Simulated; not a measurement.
# AcSi₂: single-point calculation

System: AcSi₂ (slab, 12 atoms in the cell).
Method: DFT PBE, scalar-relativistic, plane waves, PAW, no spin polarisation.

It belongs to a series of runs on one base structure; here: (1 0 1) slab cut from the bulk. Figures and captions count atoms from 1; the log counts them from 0 in places.

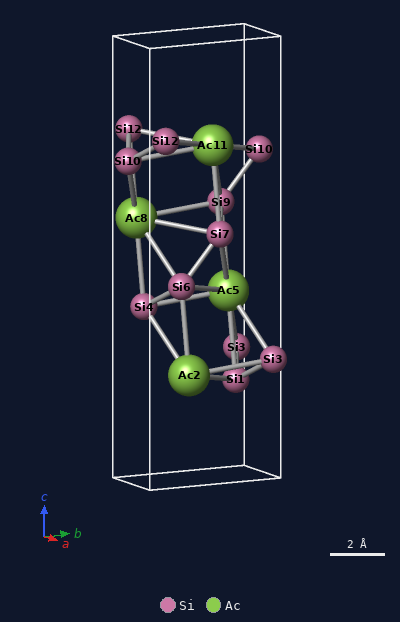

Figure 1. The input geometry (ball-and-stick view of the cell of the calculation, with the vacuum cut short, seen slightly off an axis; atoms are numbered from 1 in the order of the input).

### Input
```yaml
crystal:
  lattice:
    - [4.2185570056, 0.0, 0.0]
    - [-2.1092785028, 5.8828650706, 0.0]
    - [0.0, 0.0, 24.5449922819]
  atoms:
    - { symbol: Si, position: [0.4106941589, 0.8213883179, 0.3055613102] }
    - { symbol: Ac, position: [0.6928329907, 0.3856659814, 0.3250051792] }
    - { symbol: Si, position: [0.9749718225, 0.949943645, 0.3444490481] }
    - { symbol: Si, position: [0.1035271496, 0.2070542993, 0.4222245241] }
    - { symbol: Ac, position: [0.3856659814, 0.7713319629, 0.4416683931] }
    - { symbol: Si, position: [0.6678048132, 0.3356096264, 0.461112262] }
    - { symbol: Si, position: [0.7963601404, 0.5927202807, 0.538887738] }
    - { symbol: Ac, position: [0.0784989721, 0.1569979443, 0.5583316069] }
    - { symbol: Si, position: [0.3606378039, 0.7212756079, 0.5777754759] }
    - { symbol: Si, position: [0.4891931311, 0.9783862622, 0.6555509519] }
    - { symbol: Ac, position: [0.7713319629, 0.5426639257, 0.6749948208] }
    - { symbol: Si, position: [0.0534707947, 0.1069415893, 0.6944386898] }
basis:
  ecutwfc: 600
  ecutrho_ratio: 5
kpoints:
  mp_grid: { grid: [9, 6, 1] }
hamiltonian:
  xc: pbe
scf:
  occupations: { method: gaussian, width: 0.1 }
output:
  forces: true
  eigenvalues: true
  write_density: true
  write_potential: true
  elf: true
  volumetric_format: npy
efield:
  axis: 3
  dipole_correction: true
  ramp_width: 0.04
```

Command:
```bash
dft run input.yaml --threads 2 --pin off --max-ram 5632MiB --backend cpu --events-out ev --progress --plain --runs-dir out
```

### What the program printed
```
Warning: crystal.symmetry: narrowed to the stabiliser of the k-point mesh — unitary ops 2 → 1; excluded 1 operation that carries a point of the 9×6×1 mesh (shift [0, 0, 0]) off the mesh (the run samples exactly the mesh kpoints.mp_grid names, as under crystal.symmetry.detect: false, and its converged state has the mesh's symmetry, not the crystal's; ε∞, the Born charges and the force constants of a linear response (`dielectric:` by the response, `phonons.method: dfpt`) are averaged over those of the crystal's operations that the state keeps within a tolerance, where `mesh_tensors`, `unaveraged_element` or `gamma_mean_max_change_ev_ang2` stands beside them; a row that `dielectric.field_direction` solves alone is averaged likewise, with nothing beside; a Γ-centred mesh of equal divisions is mapped onto itself by every operation and keeps the whole group, as does a half-shifted one under kpoints.further_shifts: images)
Engine: dft, aarch64-unknown-linux-gnu
Pseudopotentials: kind: paw
Pseudopotential: Si, paw, valence charge 4, recommended cutoff 420 eV (normal), Si.paw
Pseudopotential: Ac, paw, valence charge 21, recommended cutoff 590 eV (normal), Ac.paw
Functional definition: PBE
  parameter kappa = 0.804
  parameter beta = 0.06672455060314922
  exchange = pbe_x(kappa = kappa, mu = beta*pi^2/3)
  correlation = pbe_c(beta = beta)
Crystal: 12 atoms, lattice volume = 609.138 Å³
Basis set: ecut = 600 eV, 20369 PW (Γ), exchange–correlation on 80×120×450 points (8 copies of the dense FFT grid, shifted against one another)
Bands: 70, of which v1, the nominal top of the filled ones, is band 58 counted from 1 (57 counted from 0)
Symmetry: 1 space group operations
k-points: 28 of 54 (time reversal used)
Non-local potential: Si, projectors of the file, l = 0: 2, l = 1: 2, l = 2: 2
Non-local potential: Ac, projectors of the file, l = 0: 3, l = 1: 3, l = 2: 3, l = 3: 3
PAW form: soft (Blöchl's): semilocal exchange-correlation on the pseudo side does not see the compensation charge
PAW one-centre angular grid: Si, 110 points (default); XC on 64 Gauss nodes
PAW one-centre angular grid: Ac, 590 points (default); XC on 64 Gauss nodes
Initial density: superposition of atomic densities (neutral atoms: chi_scale 0, normalization atom)
Initial wavefunctions: pseudopotential atomic-orbital guess
Functional: x = pbe(κ = 0.804, μ = 0.2195149727645171), c = pbe(β = 0.06672455060314922)
SCF iter   1: F=—  HF=-69231.683285 eV  |F-HF|=—  |Δ(HF+E_count)|=         —  Δρ=1.79e-2  dr2=1.61e1  ethr=3.10e-3  p=0.000 e·Å  D=4.74e-14 V/Å  ΔV_dip=-0.00 eV  dr2_dipole=1.24e-7  V_vac-E_F(+/−)=6.51/6.51 eV  ⟨swp⟩=9.5  Hψ=9261  notcnv=0
efield: sawtooth ramp at fractional position 0.9800 (placed from the atoms, in the widest stretch of the axis that holds none; the zero of the levels goes with the place), width 0.0400; the density the first Hamiltonian is built on has a dipole p = 0.000 e·Å; the dipole correction subtracts the counter field D = 4.74e-14 V/Å, which shifts the + side's vacuum level by -0.00 eV against the − side's; the planar-averaged density in the ramp window peaks in size at 1.4e-7 e/Å³
preconditioner: auto → LDOS  [metal: Δε(μ)=0.003 eV  Ē_g=9.745 eV  σ=0.100 eV  W_gap=0.01  n_scr=86 (ndim 8)  ℏωp=12.4 eV  f_vac=0.447  D(μ)=5.36/eV (n_scr^D=18)  β→1.0]
SCF iter   2: F=—  HF=-69229.884718 eV  |F-HF|=—  |Δ(HF+E_count)|=    1.80e0  Δρ=1.14e-2  dr2=1.01e1  ethr=3.10e-3  p=0.000 e·Å  D=5.04e-5 V/Å  ΔV_dip=-0.00 eV  dr2_dipole=5.47e-6  V_vac-E_F(+/−)=2.50/2.50 eV  ⟨swp⟩=5.9  Hψ=4217  notcnv=0  defer=141
SCF iter   3: F=—  HF=-69229.158605 eV  |F-HF|=—  |Δ(HF+E_count)|=   7.26e-1  Δρ=3.16e-3  dr2=4.76e-1  ethr=3.10e-3  p=0.000 e·Å  D=1.88e-5 V/Å  ΔV_dip=-0.00 eV  dr2_dipole=2.48e-7  V_vac-E_F(+/−)=3.95/3.95 eV  ⟨swp⟩=5.0  Hψ=4046  notcnv=0  defer=108
SCF iter   4: F=—  HF=-69229.102006 eV  |F-HF|=—  |Δ(HF+E_count)|=   5.66e-2  Δρ=9.59e-4  dr2=1.33e-2  ethr=4.10e-4  p=0.000 e·Å  D=3.98e-6 V/Å  ΔV_dip=-0.00 eV  dr2_dipole=3.92e-9  V_vac-E_F(+/−)=3.47/3.47 eV  ⟨swp⟩=3.9  Hψ=2918  notcnv=0  defer=109
SCF iter   5: F=—  HF=-69229.100337 eV  |F-HF|=—  |Δ(HF+E_count)|=   1.67e-3  Δρ=3.72e-4  dr2=1.23e-3  ethr=1.15e-5  p=0.000 e·Å  D=1.60e-6 V/Å  ΔV_dip=-0.00 eV  dr2_dipole=8.03e-10  V_vac-E_F(+/−)=3.35/3.35 eV  ⟨swp⟩=2.8  Hψ=3903  notcnv=0  defer=107
SCF iter   6: F=—  HF=-69229.100212 eV  |F-HF|=—  |Δ(HF+E_count)|=   1.25e-4  Δρ=6.61e-5  dr2=1.14e-4  ethr=1.06e-6  p=0.000 e·Å  D=2.82e-7 V/Å  ΔV_dip=-0.00 eV  dr2_dipole=5.86e-12  V_vac-E_F(+/−)=3.36/3.36 eV  ⟨swp⟩=2.1  Hψ=3525  notcnv=0  defer=105
SCF iter   7: F=—  HF=-69229.100216 eV  |F-HF|=—  |Δ(HF+E_count)|=   3.72e-6  Δρ=1.98e-5  dr2=2.67e-6  ethr=9.81e-8  p=0.000 e·Å  D=1.65e-7 V/Å  ΔV_dip=-0.00 eV  dr2_dipole=7.63e-12  V_vac-E_F(+/−)=3.36/3.36 eV  ⟨swp⟩=2.0  Hψ=2327  notcnv=0  defer=105
SCF iter   8: F=—  HF=-69229.100197 eV  |F-HF|=—  |Δ(HF+E_count)|=   1.92e-5  Δρ=6.68e-6  dr2=9.00e-7  ethr=2.30e-9  p=-0.000 e·Å  D=-1.05e-8 V/Å  ΔV_dip=0.00 eV  dr2_dipole=4.54e-12  V_vac-E_F(+/−)=3.36/3.36 eV  ⟨swp⟩=3.0  Hψ=3724  notcnv=0  defer=102
SCF iter   9: F=-69229.100196 eV  HF=-69229.100196 eV  |F-HF|=5.75e-8  |Δ(HF+E_count)|=   4.26e-7  Δρ=1.82e-6  dr2=8.38e-8  ethr=8.62e-11  p=0.000 e·Å  D=4.51e-8 V/Å  ΔV_dip=-0.00 eV  dr2_dipole=9.18e-13  V_vac-E_F(+/−)=3.36/3.36 eV  ⟨swp⟩=28.0  Hψ=22165  notcnv=0
SCF 1 converged in 9 iterations: F = -69229.100196 eV  dr2 = 8.38e-8
  greatest PAW one-centre occupation: 0.994 electrons in one spin orbital (limit 2), on the Ac atom at site 1 (counted from 0), in its partial waves of l = 2
WARN: The output density's exchange-correlation potential varies sharply where the density is thin. Do not read a vacuum level from v_tot or v_xc, or from such a field of the output density. On a cell that repeats whose density bears no net charge and no dipole along the vacuum's axis use v_es (v_loc + v_h of the components); under efield.dipole_correction with no amplitude use v_es + v_field, which holds any external_charges[].barrier, or the levels of the report's work_function block, which leave it out; under a non-zero efield.amplitude the vacuum is tilted and has no level; on a cell that repeats and bears such a dipole with no correction it is tilted too, and efield.dipole_correction with no amplitude gives each side of its ramp a level where efield: is served; in a cell that repeats whose density bears a net charge (total_charge, or a fill off its count) it is curved and has none; of a slab under crystal.periodic whose density bears no net charge use v_es, which has a level on each side, short of where the two are joined; of another it falls or rises all the way out and has none; of a slab beside external_charges read slab_vacuum_level instead, which it has where they leave it neutral. The grid or the basis barely resolves most such structure, and the values can differ between equally converged runs; as a rule a tighter scf.convergence.dr2_threshold does not remove it. Where the density itself ripples (under the LDA too) a higher basis.ecutwfc lessens it. The files hold the spikes' plane waves up to the density's cutoff. Files: v_tot_of_output_density and the like, and their columns of v_z.tsv (output.write_potential); v_xc_of_output_density and the like, and their columns of v_comp_z.tsv (output.write_potential_components). Measured: with its Gaussian average of σ = 0.25 Å subtracted twice, the exchange-correlation potential is over 0.1 eV at 3928 of the grid points where the equally averaged density (valence and model cores) is under 1e-3 e/Å³, and 1.09 eV at the most among them, at an averaged density of 5.7e-8 e/Å³. See output.write_potential in the manual, Limitations
SCF converged after 9 iterations
Free energy (F): -69229.100196 eV
Harris-Foulkes:  -69229.100196 eV  (|F-HF|=5.75e-8)
Internal energy: -69229.063965 eV  (E = F + TS)
E sigma→0 (E₀):  -69229.082080 eV
Entropy (-TS):   -0.036231 eV (-3.019 meV/atom)
Fermi energy:    3.959784 eV
Dipole field:    D = -0.000001 V/Å  (p = -0.000002 e·Å, saw-weighted, corrected)
Work function:   Φ+ = 3.3586 eV   Φ− = 3.3586 eV
Levels:          The Fermi level and band energies are counted from a zero that moves with the ramp; work functions are not
--- Per-component energies (eV) ---
  E_band       = -3355.251793
  E_kinetic    = 1901.977830
  E_local      = -73327.243461  (includes V_loc(G=0)·N_el)
  E_nonlocal   = 2726.965289
  E_hartree    = 34186.112020
  E_xc         = -2912.443772
  E_vxc        = -1263.126014  (∫ρ·V_xc dr)
  E_paw        = -50704.343836  (= ΣΔE_a)
  E_vpaw       = -1765.996245  (= ΣTr[D̂ρ^β])
  E_aug_tail   = 0.002674  (compensation charges beyond the density's cutoff)
  E_efield     = 0.000000  (sawtooth field / dipole correction)
  E_vefield    = 0.000000  (∫n·V_field dr)
  E_ewald      = 18899.909290
  E_smearing   = -0.036231  (= −TS)
  E_closure    = 0.000000  (closes the sum)
  Σ components = -69229.100196   (vs F -69229.100196, Δ=0.00e0)
--- Forces (eV/Å), atoms counted from 1 ---
  atom   1  Si     0.00840511    -0.01106882    -0.01441146
  atom   2  Ac    -0.00312018    -0.16809134     0.55833589
  atom   3  Si     0.00162703     0.25079427    -0.15973313
  atom   4  Si     0.00020177    -0.02330030    -0.21775213
  atom   5  Ac     0.00488522     0.01049615     0.14435069
  atom   6  Si     0.00797682    -0.14507317    -0.43988712
  atom   7  Si    -0.00797757     0.14507311     0.43988673
  atom   8  Ac    -0.00488483    -0.01049613    -0.14435097
  atom   9  Si    -0.00020148     0.02330046     0.21775174
  atom  10  Si    -0.00162834    -0.25079440     0.15973344
  atom  11  Ac     0.00312005     0.16809138    -0.55833483
  atom  12  Si    -0.00840373     0.01106879     0.01441184
  max |Σ_I F_I| component: 6.99e-7 eV/Å
--- Band table (eV; the first three rows and the last of 28) ---
  k-point 0: bands = ["-70.9453", "-70.9453", "-70.9361", "-70.9361", "-70.9330", "-70.9330", "-70.8986", "-70.8986", "-70.8980", "-70.8980", "-70.2304", "-70.2304", "-70.2303", "-70.2303", "-70.2260", "-70.2260", "-70.2204", "-70.2204", "-70.2183", "-70.2183", "-31.6754", "-31.6754", "-31.0445", "-31.0253", "-11.6366", "-11.6293", "-11.5121", "-11.4940", "-11.1791", "-11.1791", "-11.1752", "-11.0716", "-11.0659", "-10.7406", "-10.6918", "-10.6259", "-6.9854", "-6.2438", "-5.6027", "-5.4608", "-2.8044", "-1.8357", "-0.6076", "0.0655", "0.5856", "0.8939", "0.8974", "0.9398", "1.1101", "1.1797", "1.6456", "1.9201", "2.2224", "2.2675", "2.7587", "3.0196", "3.1462", "3.5918", "3.6954", "4.2336", "4.3752", "4.7760", "5.0226", "5.2327", "5.5030", "5.6324", "5.9458", "6.0746", "6.3140", "6.4427"]
  k-point 1: bands = ["-70.9453", "-70.9453", "-70.9361", "-70.9361", "-70.9330", "-70.9330", "-70.8986", "-70.8986", "-70.8980", "-70.8980", "-70.2304", "-70.2304", "-70.2303", "-70.2303", "-70.2260", "-70.2260", "-70.2204", "-70.2204", "-70.2183", "-70.2183", "-31.6753", "-31.6753", "-31.0439", "-31.0259", "-11.6605", "-11.6370", "-11.5477", "-11.5250", "-11.2164", "-11.1809", "-11.1805", "-11.0838", "-11.0169", "-10.7323", "-10.6979", "-10.6203", "-6.8044", "-6.1121", "-5.5636", "-5.3153", "-2.9804", "-1.8680", "-0.5534", "0.1286", "0.1576", "0.6511", "0.9351", "1.1305", "1.1754", "1.2548", "1.5077", "1.9267", "2.1696", "2.2673", "2.6807", "3.2059", "3.3295", "3.3622", "3.7080", "3.9373", "4.4108", "4.6860", "4.8468", "4.9997", "5.6545", "5.6642", "5.9037", "6.0359", "6.1289", "6.3876"]
  k-point 2: bands = ["-70.9453", "-70.9453", "-70.9361", "-70.9361", "-70.9330", "-70.9330", "-70.8986", "-70.8986", "-70.8980", "-70.8980", "-70.2304", "-70.2304", "-70.2303", "-70.2303", "-70.2260", "-70.2260", "-70.2204", "-70.2204", "-70.2183", "-70.2183", "-31.6752", "-31.6752", "-31.0423", "-31.0273", "-11.7117", "-11.6703", "-11.6031", "-11.5684", "-11.2664", "-11.1842", "-11.1833", "-11.1051", "-10.9621", "-10.7147", "-10.7078", "-10.6111", "-6.3621", "-5.8454", "-5.5069", "-5.0181", "-3.2673", "-2.0179", "-0.6316", "-0.4123", "0.3923", "0.4021", "0.7662", "1.1742", "1.2948", "1.4066", "1.4074", "1.5326", "2.1308", "2.2598", "2.6463", "3.2059", "3.4110", "3.5387", "3.7882", "4.2296", "4.2933", "4.5437", "4.7635", "5.1549", "5.1844", "5.5820", "5.5855", "5.8068", "5.9113", "6.0576"]
  k-point 27: bands = ["-70.9453", "-70.9453", "-70.9361", "-70.9361", "-70.9330", "-70.9330", "-70.8986", "-70.8986", "-70.8979", "-70.8979", "-70.2304", "-70.2304", "-70.2302", "-70.2302", "-70.2260", "-70.2260", "-70.2204", "-70.2204", "-70.2182", "-70.2182", "-31.6605", "-31.6605", "-31.0219", "-31.0164", "-11.6841", "-11.6756", "-11.5656", "-11.5513", "-11.4601", "-11.4555", "-11.2217", "-11.1689", "-11.0643", "-10.9155", "-10.8384", "-10.8073", "-5.3610", "-5.2372", "-5.1245", "-4.0025", "-3.8396", "-3.6207", "-3.2771", "-2.9311", "-0.1573", "-0.0119", "0.2280", "1.2693", "1.5707", "1.7516", "1.8423", "1.9182", "2.0598", "2.2523", "2.6637", "2.9342", "3.1490", "3.5102", "3.8020", "4.4257", "4.6552", "5.6456", "5.8197", "5.9627", "6.1087", "6.4387", "6.6255", "6.7140", "6.9322", "7.1525"]
```

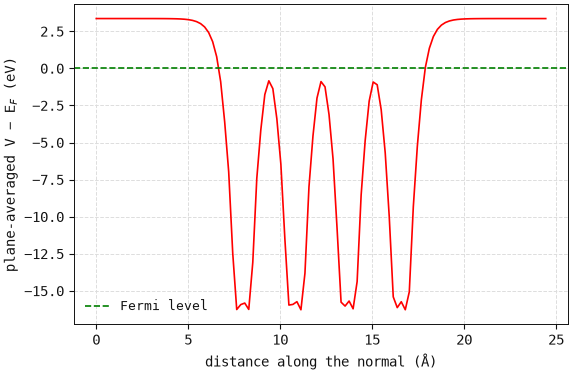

Figure 2. Plane average of the electrostatic potential energy of an electron across the cell, from the Fermi level. The vacuum level lies 3.36 eV above the Fermi level.

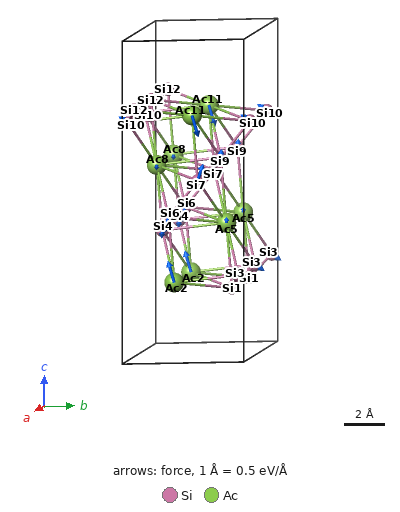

Figure 3. Forces on the atoms as blue arrows (ball-and-stick view of the 2 × 1 repeat of the cell, with the vacuum cut short, seen slightly off an axis; atoms are numbered from 1 in the order of the input); the smallest are left out. The largest act on Ac2, Ac11 (0.58 eV/Å); Si6, Si7 (0.46 eV/Å); Si3, Si10 (0.30 eV/Å); Si4, Si9 (0.22 eV/Å). The geometry is not a stationary point of this energy.

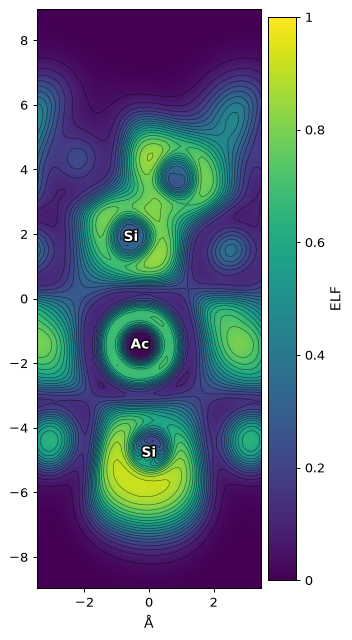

Figure 4. ELF on the (100) plane of the calculation cell, a cut from vacuum to vacuum. The section cuts through Si and Ac sites. Ac–Si (3.35 Å): the ELF peaks at about 0.65 in the valence shell of Si, 1.0 Å from its nucleus, and drops to about 0.15 between the two atoms; a polar contact without a shared pair, in a metal. The strong features right at Ac lie inside the PAW spheres (semicore, d or f shells) and say nothing about bonding. The fields are those of the smooth PAW valence density.

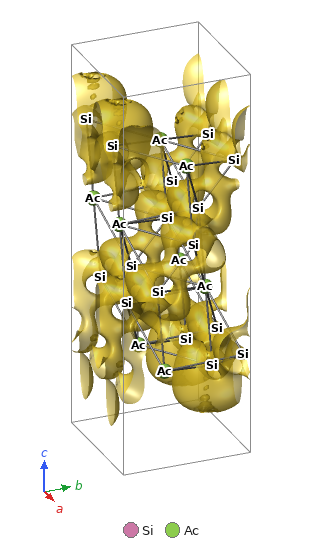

Figure 5. Isosurface of the ELF at 0.7 (yellow), seen slightly off an axis. Only the valence region is drawn (cores and ρ < 0.01 e/Å³ removed). Sticks mark near contacts. Counts are for one cell; the picture repeats the cell along the surface. Along the contacts the grid gives the following. Si–Si (2.44 Å): the ELF peaks at about 0.80 between the atoms (localised, shared-pair bonding). Ac–Si (3.35 Å): the ELF peaks at about 0.70 in the valence shell of Si, 1.0 Å from its nucleus, and drops to about 0.15 between the two atoms (a polar contact without a shared pair, in a metal).

### Results in brief

- outcome: converged
- electrons treated: 116
- free energy: −69229.1002 eV
- work function, top face: 3.36 eV
- work function, bottom face: 3.36 eV
- Fermi energy: 3.960 eV
- gap on the k-point mesh: none (metallic)
- work function (upper face): 3.36 eV
- largest force (length of the vector): 0.583 eV/Å
- hardware: 2 threads of Arm Neoverse V2, 24 GiB of memory available, shared host
- wall time: 2.8 min (CPU time 5.6 min)
- peak memory: 2.8 GiB

### Remarks

Warnings of the run: the k-point mesh lowers the symmetry that the run can use; the exchange-correlation potential is rough where the density is thin. Spin–orbit coupling is left out, which matters for Ac.
